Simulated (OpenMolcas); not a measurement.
## C₈H₆S: single-point calculation (part 1 of 4)

The run: single-point calculation of C₈H₆S (benzo[b]thiophene), SMILES c1ccc2sccc2c1. Method and program: CASSCF/ANO-RCC-VDZP, DKH2 (OpenMolcas 26.06).

The geometry comes from this level: GFN2-xTB.

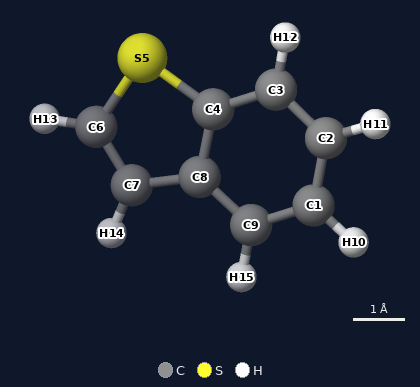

*The structure (ball-and-stick view, seen at a tilt; atoms are numbered from 1 in the order of the input).*

Bond lengths as drawn: C–C 1.35 to 1.43 Å, C–H 1.07 to 1.08 Å and C–S 1.73 to 1.74 Å.

## The input
```
* C8H6S CASSCF
>>> EXPORT MOLCAS_PRINT=2

&GATEWAY
 Coord = coord.xyz
 Basis = ANO-RCC-MB
 Group = NoSym

&SEWARD

&RASSCF
 FileOrb = $CurrDir/step1.ScfOrb
 Spin = 1
 Nactel = 8 0 0
 Inactive = 31
 Ras2 = 8
 OrbListing = Nothing
>>> COPY $Project.RunFile RUNFIL1
>>> COPY $Project.RasOrb INPORB

&GATEWAY
 Coord = coord.xyz
 Basis = ANO-RCC-VDZP
 Group = NoSym
 RICD

&SEWARD
>>> COPY $Project.RunFile RUNFIL2

&EXPBAS

&RASSCF
 FileOrb = $Project.ExpOrb
 Spin = 1
 Nactel = 8 0 0
 Inactive = 31
 Ras2 = 8
 OrbListing = Nothing
```

## File coord.xyz
```
15

C     -0.546280    -1.659780     1.060910
C      0.783070    -1.892460     0.707500
C      1.491650    -0.966080    -0.029170
C      0.848430     0.201950    -0.408830
S      1.519470     1.515960    -1.334040
C      0.016230     2.373560    -1.243940
C     -0.940160     1.715320    -0.558670
C     -0.492270     0.454550    -0.061260
C     -1.185590    -0.500070     0.684380
H     -1.077090    -2.402300     1.638050
H      1.262630    -2.809770     1.014110
H      2.519960    -1.138860    -0.306640
H     -0.051590     3.332250    -1.720250
H     -1.934240     2.094300    -0.400700
H     -2.214230    -0.318580     0.958520
```

Run on 1 thread of Arm Neoverse V1, 24 GiB of memory available, shared host.

Command:
```bash
export MOLCAS_MEM=1860
pymolcas step2.input > step2.log
```

## The program's output
```
--- Start Module: gateway ---

                                              &GATEWAY

                       available to each process: 1.9 GB of memory, 1 thread

++    Symmetry information:
      ---------------------

                    Character Table for C1

                             E
                    a        1  x, y, xy, Rz, z, xz, Ry, yz, Rx, I
--

++    Basis set information:
      ----------------------

      Basis set label: C.ANO-RCC...2S1P.

      Electronic valence basis set:
      ------------------
      Associated Effective Charge   6.000000 au
      Associated Actual Charge      6.000000 au
      Nuclear Model: Point charge

      Shell  nPrim  nBasis  Cartesian Spherical Contaminant
         s      14       2        X
         p       9       1        X

      Basis set label: S.ANO-RCC...3S2P.

      Electronic valence basis set:
      ------------------
      Associated Effective Charge  16.000000 au
      Associated Actual Charge     16.000000 au
      Nuclear Model: Point charge

      Shell  nPrim  nBasis  Cartesian Spherical Contaminant
         s      17       3        X
         p      12       2        X

      Basis set label: C.ANO-RCC...2S1P.

      Electronic valence basis set:
      ------------------
      Associated Effective Charge   6.000000 au
      Associated Actual Charge      6.000000 au
      Nuclear Model: Point charge

      Shell  nPrim  nBasis  Cartesian Spherical Contaminant
         s      14       2        X
         p       9       1        X

      Basis set label: H.ANO-RCC...1S.

      Electronic valence basis set:
      ------------------
      Associated Effective Charge   1.000000 au
      Associated Actual Charge      1.000000 au
      Nuclear Model: Point charge

      Shell  nPrim  nBasis  Cartesian Spherical Contaminant
         s       8       1        X
--

++    Molecular structure info:
      -------------------------

                    ************************************************
                    **** Cartesian Coordinates / bohr, angstrom ****
                    ************************************************

     Center  Label                x              y              z                     x              y              z
        1      C1              -1.032320      -3.136530       2.004829             -0.546280      -1.659780       1.060910
        2      C2               1.479788      -3.576231       1.336981              0.783070      -1.892460       0.707500
        3      C3               2.818810      -1.825627      -0.055123              1.491650      -0.966080      -0.029170
        4      C4               1.603300       0.381630      -0.772577              0.848430       0.201950      -0.408830
        5      S5               2.871382       2.864749      -2.520970              1.519470       1.515960      -1.334040
        6      C6               0.030670       4.485378      -2.350706              0.016230       2.373560      -1.243940
        7      C7              -1.776645       3.241485      -1.055733             -0.940160       1.715320      -0.558670
        8      C8              -0.930255       0.858975      -0.115765             -0.492270       0.454550      -0.061260
        9      C9              -2.240440      -0.944995       1.293291             -1.185590      -0.500070       0.684380
       10      H10             -2.035405      -4.539689       3.095466             -1.077090      -2.402300       1.638050
       11      H11              2.386025      -5.309696       1.916390              1.262630      -2.809770       1.014110
       12      H12              4.762034      -2.152133      -0.579466              2.519960      -1.138860      -0.306640
       13      H13             -0.097491       6.297040      -3.250801             -0.051590       3.332250      -1.720250
       14      H14             -3.655184       3.957653      -0.757213             -1.934240       2.094300      -0.400700
       15      H15             -4.184288      -0.602029       1.811340             -2.214230      -0.318580       0.958520

                    ***************************************
                    *    InterNuclear Distances / bohr    *
                    ***************************************

               1 C1            2 C2            3 C3            4 C4            5 S5            6 C6
    1 C1       0.000000
    2 C2       2.636293        0.000000
    3 C3       4.559942        2.606828        0.000000
    4 C4       5.199801        4.486664        2.619959        0.000000
    5 S5       8.469775        7.635873        5.299320        3.291017        0.000000
    6 C6       8.842744        8.982679        7.271328        4.669519        3.274916        0.000000
    7 C7       7.113377        7.925320        6.913396        4.436550        4.888047        2.547668
    8 C8       4.524532        5.252602        4.611535        2.660482        4.925504        4.366823
    9 C9       2.601666        4.556908        5.309402        4.560930        7.429231        6.922833
   10 H10      2.040717        4.046863        6.391850        7.240257       10.509359       10.741569
   11 H11      4.051611        2.040069        4.026525        6.343059        9.313823       10.940717
   12 H12      6.420448        4.058813        2.039035        4.053992        5.702028        8.341442
   13 H13     10.839179       11.000774        9.202982        6.635236        4.596464        2.026996
   14 H14      8.052064        9.354838        8.709297        6.359232        6.848455        4.050090
   15 H15      4.049202        6.415033        7.350120        6.414078        8.976077        7.808343

               7 C7            8 C8            9 C9           10 H10          11 H11          12 H12
    7 C7       0.000000
    8 C8       2.697456        0.000000
    9 C9       4.822825        2.637486        0.000000
   10 H10      8.823043        6.378004        4.026375        0.000000
   11 H11      9.964137        7.292453        6.390856        4.640277        0.000000
   12 H12      8.489539        6.456311        7.348405        8.087690        4.673855        0.000000
   13 H13      4.119988        6.332022        8.814084       12.706900       12.945425       10.106411
   14 H14      2.032466        4.175943        5.499275        9.469512       11.381042       10.402435
   15 H15      5.365581        4.054256        2.040722        4.666031        8.083451        9.389114

              13 H13          14 H14          15 H15
   13 H13      0.000000
   14 H14      4.934358        0.000000
   15 H15      9.482845        5.260050        0.000000

                    *******************************************
                    *    InterNuclear Distances / angstrom    *
                    *******************************************

               1 C1            2 C2            3 C3            4 C4            5 S5            6 C6
    1 C1       0.000000
    2 C2       1.395066        0.000000
    3 C3       2.413017        1.379474        0.000000
    4 C4       2.751616        2.374240        1.386423        0.000000
    5 S5       4.482012        4.040730        2.804279        1.741531        0.000000
    6 C6       4.679378        4.753429        3.847821        2.471003        1.733011        0.000000
    7 C7       3.764237        4.193899        3.658412        2.347721        2.586643        1.348168
    8 C8       2.394279        2.779558        2.440319        1.407867        2.606465        2.310823
    9 C9       1.376742        2.411412        2.809614        2.413540        3.931380        3.663405
   10 H10      1.079901        2.141508        3.382422        3.831379        5.561313        5.684193
   11 H11      2.144020        1.079558        2.130745        3.356602        4.928663        5.789578
   12 H12      3.397555        2.147831        1.079011        2.145280        3.017383        4.414101
   13 H13      5.735846        5.821359        4.870008        3.511216        2.432344        1.072640
   14 H14      4.260969        4.950367        4.608762        3.365161        3.624047        2.143216
   15 H15      2.142746        3.394689        3.889516        3.394184        4.749935        4.131997

               7 C7            8 C8            9 C9           10 H10          11 H11          12 H12
    7 C7       0.000000
    8 C8       1.427432        0.000000
    9 C9       2.552129        1.395697        0.000000
   10 H10      4.668953        3.375094        2.130666        0.000000
   11 H11      5.272794        3.859000        3.381895        2.455529        0.000000
   12 H12      4.492471        3.416533        3.888608        4.279821        2.473297        0.000000
   13 H13      2.180204        3.350762        4.664212        6.724202        6.850424        5.348083
   14 H14      1.075535        2.209814        2.910091        5.011050        6.022588        5.504731
   15 H15      2.839343        2.145420        1.079904        2.469157        4.277578        4.968505

              13 H13          14 H14          15 H15
   13 H13      0.000000
   14 H14      2.611150        0.000000
   15 H15      5.018105        2.783498        0.000000

                    **************************************
                    *    Valence Bond Angles / degree    *
                    **************************************
                          Atom centers                 Phi
                      2 C2       1 C1       9 C9       120.91
                      2 C2       1 C1      10 H10      119.28
                      9 C9       1 C1      10 H10      119.81
                      1 C1       2 C2       3 C3       120.85
                      1 C1       2 C2      11 H11      119.54
                      3 C3       2 C2      11 H11      119.61
                      2 C2       3 C3       4 C4       118.27
                      2 C2       3 C3      12 H12      121.29
                      4 C4       3 C3      12 H12      120.44
                      3 C3       4 C4       8 C8       121.69
                      7 C7       6 C6      13 H13      128.11
                      6 C6       7 C7       8 C8       112.69
                      6 C6       7 C7      14 H14      123.94
                      8 C8       7 C7      14 H14      123.37
                      4 C4       8 C8       7 C7       111.79
                      4 C4       8 C8       9 C9       118.83
                      7 C7       8 C8       9 C9       129.38
                      1 C1       9 C9       8 C8       119.44
                      1 C1       9 C9      15 H15      120.96
                      8 C8       9 C9      15 H15      119.59

           ***************************************************************
           *              Valence Dihedral Angles / degree               *
           ***************************************************************
                    Atom centers                       Phi1     Phi2     Theta
           9 C9       1 C1       2 C2      11 H11       120.91   119.54  -179.97
          10 H10      1 C1       2 C2      11 H11       119.28   119.54     0.04
           2 C2       1 C1       9 C9       8 C8        120.91   119.44     0.01
           2 C2       1 C1       9 C9      15 H15       120.91   120.96  -179.93
          10 H10      1 C1       9 C9      15 H15       119.81   120.96     0.06
           3 C3       2 C2       1 C1       9 C9        120.85   120.91    -0.02
           3 C3       2 C2       1 C1      10 H10       120.85   119.28   180.00
           1 C1       2 C2       3 C3       4 C4        120.85   118.27     0.01
           1 C1       2 C2       3 C3      12 H12       120.85   121.29  -179.98
          11 H11      2 C2       3 C3      12 H12       119.61   121.29    -0.03
           4 C4       3 C3       2 C2      11 H11       118.27   119.61   179.96
           2 C2       3 C3       4 C4       8 C8        118.27   121.69     0.01
           8 C8       4 C4       3 C3      12 H12       121.69   120.44  -180.00
           3 C3       4 C4       8 C8       7 C7        121.69   111.79   179.98
           3 C3       4 C4       8 C8       9 C9        121.69   118.83    -0.02
          13 H13      6 C6       7 C7      14 H14       128.11   123.94    -0.04
           8 C8       7 C7       6 C6      13 H13       112.69   128.11   179.97
           6 C6       7 C7       8 C8       9 C9        112.69   129.38  -179.99
           4 C4       8 C8       7 C7       6 C6        111.79   112.69     0.00
           4 C4       8 C8       7 C7      14 H14       111.79   123.37  -179.99
           9 C9       8 C8       7 C7      14 H14       129.38   123.37     0.02
           4 C4       8 C8       9 C9      15 H15       118.83   119.59   179.95
           7 C7       8 C8       9 C9      15 H15       129.38   119.59    -0.06
           8 C8       9 C9       1 C1      10 H10       119.44   119.81   179.99
           1 C1       9 C9       8 C8       4 C4        119.44   118.83     0.01
           1 C1       9 C9       8 C8       7 C7        119.44   129.38  -179.99
--

            Nuclear Potential Energy            469.34371685 au

--- Stop Module: gateway /rc=_RC_ALL_IS_WELL_ ---

--- Start Module: seward ---

                                              &SEWARD

                       available to each process: 1.9 GB of memory, 1 thread

               SEWARD will generate:
                  Multipole Moment integrals up to order  2
                  Kinetic Energy integrals
                  Nuclear Attraction integrals (point charge)
                  One-Electron Hamiltonian integrals
                  Velocity integrals
                  Relativistic Douglas-Kroll-Hess integrals:
                    - Parametrization         : EXP
                    - DKH order of Hamiltonian: 2
                    - DKH order of Properties : 0
                         - multipole moment operators
                         - electric potential operators
                         - contact operators
                  Orbital angular momentum around (  0.6596   0.6196  -0.5591 )
                  Velocity quadrupole around (  0.6596   0.6196  -0.5591 )
                  Atomic mean-field integrals
                  Two-Electron Repulsion integrals

                   Integrals are discarded if absolute value <: 1.00E-14
                   Integral cutoff threshold is set to       <: 1.00E-16

            Nuclear Potential Energy            469.34371685 au

      Basis set specifications :
      Symmetry species         a
      Basis functions           55

--- Stop Module: seward /rc=_RC_ALL_IS_WELL_ ---
--- Module seward spent 11 seconds ---

--- Start Module: rasscf ---

                                              &RASSCF

                       available to each process: 1.9 GB of memory, 1 thread

      Header of the ONEINT file:
      --------------------------

      OrdInt status: non-squared

      Cartesian coordinates in angstrom:
      -----------------------------------------------------
      No.  Label        X            Y            Z
      -----------------------------------------------------
       1   C1        -0.54628000  -1.65978000   1.06091000
       2   C2         0.78307000  -1.89246000   0.70750000
       3   C3         1.49165000  -0.96608000  -0.02917000
       4   C4         0.84843000   0.20195000  -0.40883000
       5   S5         1.51947000   1.51596000  -1.33404000
       6   C6         0.01623000   2.37356000  -1.24394000
       7   C7        -0.94016000   1.71532000  -0.55867000
       8   C8        -0.49227000   0.45455000  -0.06126000
       9   C9        -1.18559000  -0.50007000   0.68438000
      10   H10       -1.07709000  -2.40230000   1.63805000
      11   H11        1.26263000  -2.80977000   1.01411000
      12   H12        2.51996000  -1.13886000  -0.30664000
      13   H13       -0.05159000   3.33225000  -1.72025000
      14   H14       -1.93424000   2.09430000  -0.40070000
      15   H15       -2.21423000  -0.31858000   0.95852000
      -----------------------------------------------------
      Nuclear repulsion energy =  469.34371685

++    Wave function specifications:
      -----------------------------

      Number of closed shell electrons          62
      Number of electrons in active shells       8
      Max number of holes in RAS1 space          0
      Max nr of electrons in RAS3 space          0
      Number of inactive orbitals               31
      Number of active orbitals                  8
      Number of secondary orbitals              16
      Spin quantum number                      0.0
      State symmetry                             1
--

++    Orbital specifications:
      -----------------------

      Symmetry species                           1
                                                 a
      Frozen orbitals                            0
      Inactive orbitals                         31
      Active orbitals                            8
      RAS1 orbitals                              0
      RAS2 orbitals                              8
      RAS3 orbitals                              0
      Secondary orbitals                        16
      Deleted orbitals                           0
      Number of basis functions                 55
--

++    CI expansion specifications:
      ----------------------------

      Number of CSFs                          1764
      Number of spin combinations             2485
      Number of determinants                  4900
      Number of root(s) required                 1
      Root chosen for geometry opt.              1
      CI root used                               1

      highest root included in the CI            1
      max. size of the explicit Hamiltonian    200
--

++    Optimization specifications:
      ----------------------------
```

Cost: the OpenMolcas run behind this (15 atoms in its input) took 49 s (wall time) on one thread of Arm Neoverse V1. The machine was shared with other jobs.
